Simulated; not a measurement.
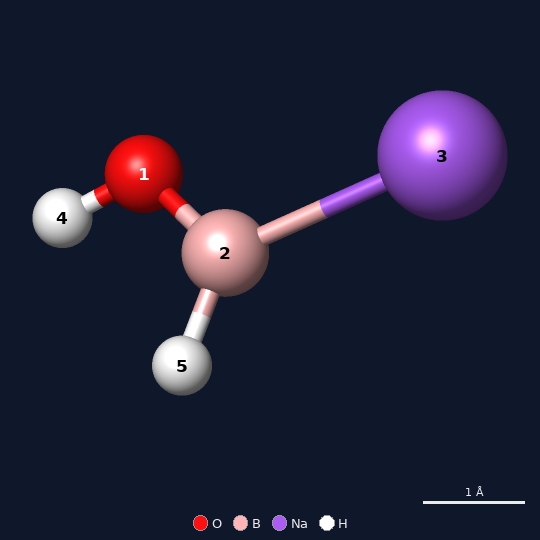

Orthographic view with a scale bar. The geometry was computed by an optimisation with PBE0-D4/def2-TZVP. No frequency run is at hand to confirm it as a minimum.

Give an XYZ file in the frame of the picture: x to the right, y up, z towards the viewer, origin at the mean of the atomic positions.

```xyz
5
BH2NaO
O   -0.67   0.59  -0.61
B    0.14  -0.20   0.16
Na   2.31   0.78   0.96
H   -1.49   0.15  -0.88
H   -0.29  -1.32   0.36
```

Run time: the PBE0-D4/def2-TZVP relaxation behind this (5 atoms in its input) took 17 s of wall time on 2 threads of Arm Neoverse V2. The host was shared, so the time is rough. The program was a development build.
